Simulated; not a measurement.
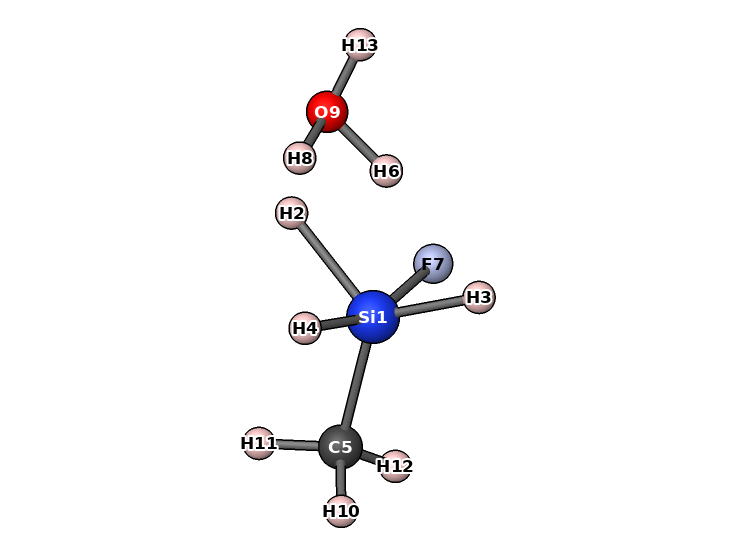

The questions are on Mulliken charges. The geometry was computed by a saddle-point search with PBE0-D4/def2-TZVP. Method: RKS PBE0-D4/def2-TZVP.

List the Mulliken charges.

| atom | value (e) |
| --- | --- |
| Si1 | 0.26 |
| H2 | −0.09 |
| H3 | −0.04 |
| H4 | −0.08 |
| C5 | −0.49 |
| H6 | 0.39 |
| F7 | −0.44 |
| H8 | 0.24 |
| O9 | −0.51 |
| H10 | 0.13 |
| H11 | 0.13 |
| H12 | 0.14 |
| H13 | 0.36 |

Mulliken values depend strongly on the basis set and can even reverse the polarity of a bond.

Cost: a run of the PBE0-D4/def2-TZVP vibrational analysis behind this (13 atoms in its input) took 2.1 min on 8 threads of Arm Neoverse N1. The host was shared, so the time is rough. The program was a development build.
